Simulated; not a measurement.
A series of calculations on GeNH₇O₂

Part 1: Relaxation

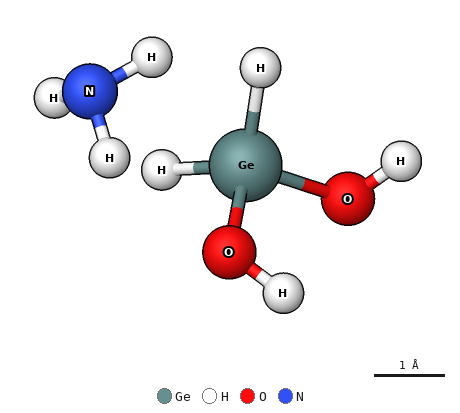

GeNH7O2, before the relaxation. The picture is a ball-and-stick view, seen at a tilt.

The run was meant to prepare an end point of a later path (reaction) calculation, from a guessed geometry; whether the relaxed structure still is that end point isn't judged here.

All numbers below come from RKS PBE-D4/def2-SVP.

Input file:
```yaml
crystal:
  periodic: [false, false, false]
  atoms:
    - { symbol: Ge, position_ang: [-0.065113, -0.133637, 0.019136] }
    - { symbol: H, position_ang: [-0.120175, -0.122522, 1.569558] }
    - { symbol: H, position_ang: [1.370027, -0.116725, -0.549267] }
    - { symbol: O, position_ang: [-0.956335, 1.278137, -0.661407] }
    - { symbol: H, position_ang: [-1.784608, 0.991109, -1.088623] }
    - { symbol: O, position_ang: [-0.885674, -1.610259, -0.608249] }
    - { symbol: H, position_ang: [-1.458184, -2.000598, 0.076308] }
    - { symbol: "N", position_ang: [1.037425, 2.394012, 1.458918] }
    - { symbol: H, position_ang: [1.878227, 2.052138, 0.973802] }
    - { symbol: H, position_ang: [0.366167, 2.660897, 0.723705] }
    - { symbol: H, position_ang: [0.620141, 1.556448, 1.91822] }
basis:
  gaussian: { orbitals: def2-SVP }
hamiltonian:
  xc: pbe
  dispersion: d4
relax:
  f_tol: 0.03
  max_steps: 50
output:
  orbitals: {}
```

Run as
```bash
dft run input.yaml --threads 4 --pin off --max-ram 5120MiB --backend cpu --events-out ev --progress --plain --runs-dir out
```

Where does the relaxation end?

Answer. The energy falls by 0.159 eV in 14 accepted moves (18 points after the start). Largest force component: 0.64 eV/Å at the start, 0.014 eV/Å at the end. The line search rejected the trial steps at points 5, 10, 13, 17 of the run, counted from 0. The atom that moves furthest after the best rigid fit is H11 (0.66 Å). Largest moves by element: H 0.66 Å, O 0.54 Å, N 0.30 Å, Ge 0.24 Å. Near-neighbour distances that change, for instance: N8–H11 1.042 → 1.029 Å, Ge1–O4 1.803 → 1.810 Å, Ge1–H2 1.551 → 1.546 Å. Among the angles between lasting bonds that change: H2–Ge1–O4 110.7° → 103.4°, H3–Ge1–O6 107.7° → 102.4°, H3–Ge1–O4 108.2° → 112.9°. Among other motions, groups turn about Ge1–O4 by about 70°, Ge1–O6 by about 35°.

History of the run:

```
step  E − E(0), eV  largest force component, eV/Å      note
   0        0.0000                         0.6437          
   1       -0.0579                         0.4430          
   2       -0.0672                         0.3989          
   3       -0.0716                         0.7101          
   4       -0.1003                         0.3327          
   5       -0.0951                         0.2241  rejected
   6       -0.1062                         0.7392          
   7       -0.1163                         0.3165          
   8       -0.1314                         0.1826          
   9       -0.1367                         0.1351          
  10       -0.1346                         1.0777  rejected
  11       -0.1475                         0.0958          
  12       -0.1521                         0.2123          
  13       -0.1514                         0.6645  rejected
  14       -0.1566                         0.0798          
  15       -0.1568                         0.0994          
  16       -0.1583                         0.0520          
  17       -0.1583                         0.0372  rejected
  18       -0.1585                         0.0144
```

Final geometry:

```xyz
11

Ge   -0.1470   -0.3273    0.1363
H    -0.2172   -0.4430    1.6767
H     1.2576   -0.2043   -0.4971
O    -1.2087    1.0927   -0.2253
H    -1.2488    1.2533   -1.1876
O    -0.8118   -1.7855   -0.6794
H    -1.6834   -2.0223   -0.3096
N     1.0611    2.6375    1.2869
H     1.8268    2.2165    0.7445
H     0.1988    2.4641    0.7481
H     0.9745    2.0674    2.1385
```

The end point in the same view:

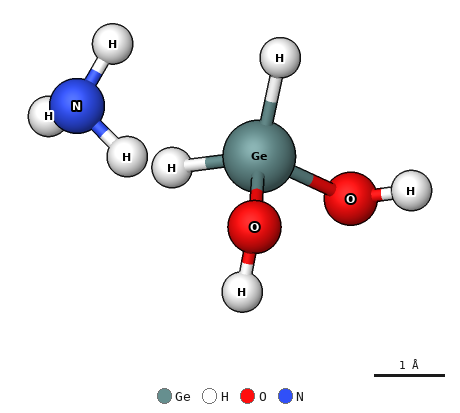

Part 2: Relaxation

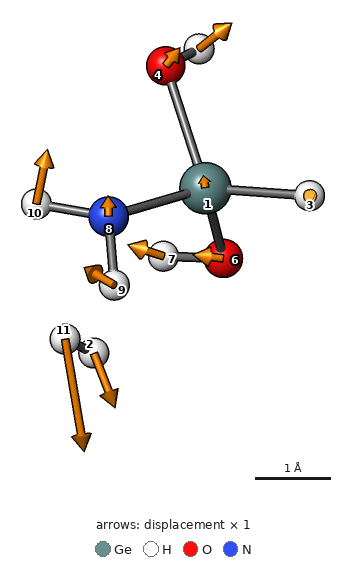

This is a relaxation of GeNH7O2. The starting structure is drawn; orange arrows show the displacements, at their true length. The two geometries are superimposed by the best rigid fit.

The picture is a ball-and-stick view, seen from a free direction.

The run was meant to prepare an end point of a later path (reaction) calculation, from a guessed geometry; whether the relaxed structure still is that end point isn't judged here.

Theory: RKS PBE-D4/def2-SVP. (no spin polarisation; force threshold 0.03 eV/Å; at most 50 steps)

Which element moves most?

Hydrogen: up to 1.56 Å, against 0.43 Å for oxygen.

What did the optimiser do to the structure, and how much energy did it gain?

After 23 accepted moves (26 points after the start) the energy has fallen by 38.5 kJ/mol. Largest force component: 1.9 eV/Å at the start, 0.025 eV/Å at the end. The line search rejected the trial steps at points 8, 13, 16 of the run, counted from 0. The atom that moves furthest after the best rigid fit is an H atom (1.56 Å). By element the largest moves are H 1.56 Å, O 0.43 Å, N 0.29 Å, Ge 0.18 Å. Some distances before and after: H–H 0.720 → 0.772 Å, Ge–N 1.877 → 1.833 Å. Bond angles that change, for instance: O–Ge–N 125.0° → 114.9°, H–Ge–N 108.4° → 114.0°, O–Ge–O 105.6° → 110.3°. Among other motions, groups turn about Ge–O by about 30°, Ge–N by about 25°.

Part 3: Path

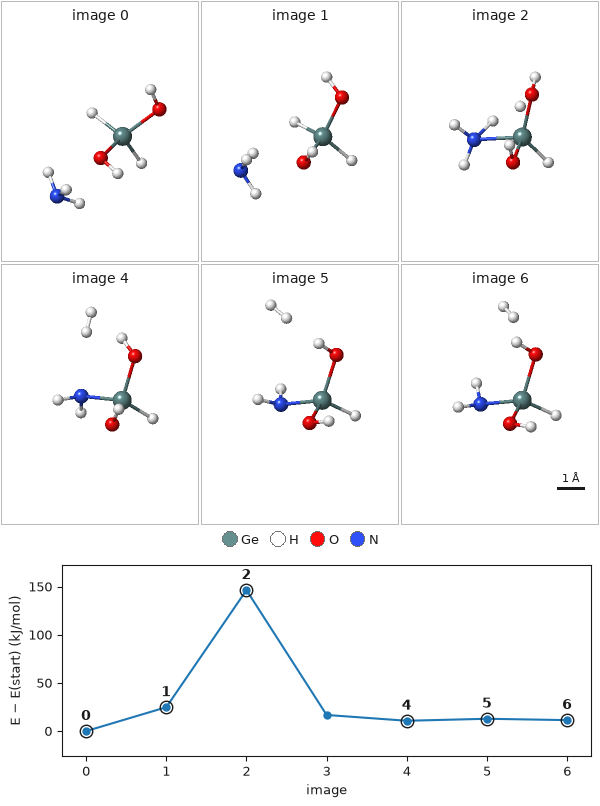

A search for the minimum-energy path of GeNH₇O₂ by the nudged elastic band. Images are numbered from 0 (start) to 6 (end). The picture is a ball-and-stick view, seen from a free direction.

These are results of an electronic-structure code, RKS PBE-D4/def2-SVP, not measurements. Settings: 5 movable images; climbing image; force threshold 0.05 eV/Å; iteration limit 60; starting path through a guess of the saddle point.

Q: Read off the barrier and say what moves.

A: The path has more than one stage, and so few images may leave a stage unresolved. Breaking: Ge–H (1.55 → 3.41 Å), H–N (1.03 → 3.86 Å). Forming: Ge–N (3.40 → 1.83 Å), H–H (2.82 → 0.77 Å). The energy climbs by 146.4 kJ/mol to image 2 and then falls by 135.0 kJ/mol, so the end point sits at +11.4 kJ/mol. The band converged in 32 iterations. The largest component of the band force went from 14 to 0.044 eV/Å. The climbing image converged on the top of the path. Its vibrational analysis gives one imaginary mode (1194i cm⁻¹), as a transition state must have.

The run took 2.5 min on 4 threads of Arm Neoverse V2, with other jobs on the host, peak memory 0.16 GiB.
